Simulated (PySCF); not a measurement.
# doublet [C2H2O2]−: levels of theory compared

Aim: a comparison of 6 runs (UBHLYP/aug-cc-pVDZ, UBLYP/aug-cc-pVDZ, UM06-2X/aug-cc-pVDZ, UM06-L/aug-cc-pVDZ, UPBE/aug-cc-pVDZ, UTPSS/aug-cc-pVDZ) of doublet [C2H2O2]−. 

The results are computed with PySCF 2.14.0.

1 further run of the same task is left out (set aside as unsound or not needed).

### 1 Starting point

[C2H2O2]−: 6 atoms, total charge -1, spin state doublet. As SMILES of the parent species, `O=CC=O`. Geometry: relaxed at PBE0-D4/def2-TZVP. That shape belongs to the parent species and isn't relaxed for this state.

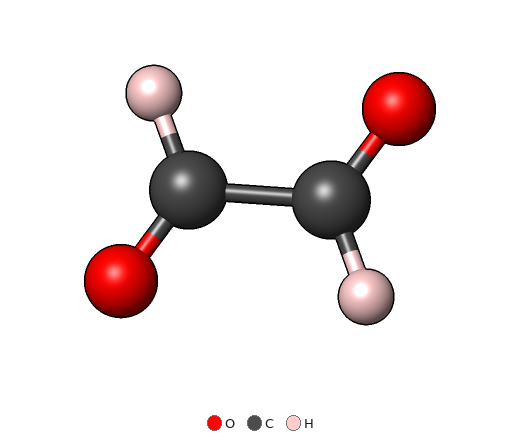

Viewed from a chosen angle; oxygen red, carbon dark grey, hydrogen pink.

### 2 The energy at UBHLYP/aug-cc-pVDZ (run 1)

Contents of geometry.xyz:

```xyz
6
C2H2O2
O      1.138970    -0.294510    -1.255700
C      0.523200     0.330160    -0.440590
C     -0.523400    -0.330110     0.440390
O     -1.136970     0.293940     1.257630
H      0.661710     1.415330    -0.264310
H     -0.663500    -1.414820     0.262570
```

Contents of run.py:

```python
from pyscf import gto, dft

system = gto.M(
    atom='geometry.xyz',
    verbose=3,
    basis='aug-cc-pvdz',
    max_memory=1860,
    spin=1,
    charge=-1,
)

ks = dft.UKS(system)
ks.xc = 'bhandhlyp'
ks.conv_tol = 1e-10
ks.grids.level = 5
ks.kernel()
if not ks.converged:
    ks = ks.newton().run(ks.mo_coeff, ks.mo_occ)

energy = ks.e_tot
print(f'total energy: {energy:.8f} hartree')
```

Run with:

```
$ OMP_NUM_THREADS=1 python run.py
```

What it wrote:

```text
converged SCF energy = -227.758645241876  <S^2> = 0.76452996  2S+1 = 2.0144776
total energy: -227.75864524 hartree
```

It took 42 s on 1 thread of Arm Neoverse V1, shared host; peak memory 0.59 GiB.

### 3 A single-point energy at UBLYP/aug-cc-pVDZ (run 2)

Contents of run.py:

```python
from pyscf import gto, dft

molecule = gto.M(
    atom='''
O        1.138970      -0.294510      -1.255700
C        0.523200       0.330160      -0.440590
C       -0.523400      -0.330110       0.440390
O       -1.136970       0.293940       1.257630
H        0.661710       1.415330      -0.264310
H       -0.663500      -1.414820       0.262570
''',
    verbose=3,
    charge=-1,
    basis='aug-cc-pvdz',
    max_memory=1860,
    spin=1,
)

ks = dft.UKS(molecule, xc='blyp')
ks.grids.level = 5
ks.conv_tol = 1e-10
ks.kernel()
if not ks.converged:
    ks = ks.newton().run(ks.mo_coeff, ks.mo_occ)

etot = ks.e_tot
print(f'total energy: {etot:.8f} hartree')
```

Run with:

```
$ OMP_NUM_THREADS=1 python run.py
```

What it wrote:

```text
converged SCF energy = -227.840810013568  <S^2> = 0.75183136  2S+1 = 2.0018305
total energy: -227.84081001 hartree
```

Run time: 36 s. Hardware: 1 thread of Arm Neoverse V1, shared host; peak memory 0.59 GiB.

Runs 3 to 5 aren't shown in full; the table further down has their settings and results.

### 4 A single-point energy at UTPSS/aug-cc-pVDZ (run 6)

Contents of input.py:

```python
from pyscf import gto, dft

mol = gto.M(
    atom='''
O    1.138970  -0.294510  -1.255700
C    0.523200   0.330160  -0.440590
C   -0.523400  -0.330110   0.440390
O   -1.136970   0.293940   1.257630
H    0.661710   1.415330  -0.264310
H   -0.663500  -1.414820   0.262570
''',
    max_memory=1860,
    charge=-1,
    verbose=3,
    spin=1,
    basis='aug-cc-pvdz',
)

mf = dft.UKS(mol)
mf.xc = 'tpss'
mf.grids.level = 5
mf.conv_tol = 1e-10
mf.kernel()
if not mf.converged:
    mf = mf.newton().run(mf.mo_coeff, mf.mo_occ)

energy = mf.e_tot
print('E(%s) = %.9f' % ('TPSS', energy))
```

Run with:

```
$ OMP_NUM_THREADS=1 python input.py
```

What it wrote:

```text
WARN: HOMO -0.188919588670422 >= LUMO -0.188919588670421

converged SCF energy = -227.918267994932  <S^2> = 0.75235263  2S+1 = 2.0023512
E(TPSS) = -227.918267995
```

Wall time 94 s (1 thread of Arm Neoverse V1, shared host); peak memory 0.65 GiB.

### 5 Overview of the runs

```csv
run,level,energy (Eh),HOMO energy (eV),LUMO energy (eV),⟨S²⟩,wall time
1,UBHLYP/aug-cc-pVDZ,-227.758645,0.42,3.79,0.765,42 s
2,UBLYP/aug-cc-pVDZ,-227.840810,2.47,3.24,0.752,36 s
3,UM06-2X/aug-cc-pVDZ,-227.794882,0.47,3.46,0.761,95 s
4,UM06-L/aug-cc-pVDZ,-227.853048,2.51,3.46,0.755,99 s
5,UPBE/aug-cc-pVDZ,-227.639208,2.36,3.22,0.752,37 s
6,UTPSS/aug-cc-pVDZ,-227.918268,2.41,3.32,0.752,94 s
```

### 6 What came out

| quantity | value |
| --- | --- |
| run 6: total energy | -227.91827 Eh |
| run 6: HOMO energy (highest over α and β) | 2.41 eV |
| run 6: LUMO energy (lowest over α and β) | 3.32 eV |
| run 6: ⟨S²⟩ | 0.752 |

Totals of different functionals can't be ranked against each other. In runs 1, 2, 3, 4, 5, 6 the HOMO lies above zero, so the outermost electron may be held by the basis alone. All runs together took 6.7 min, the longest 99 s.
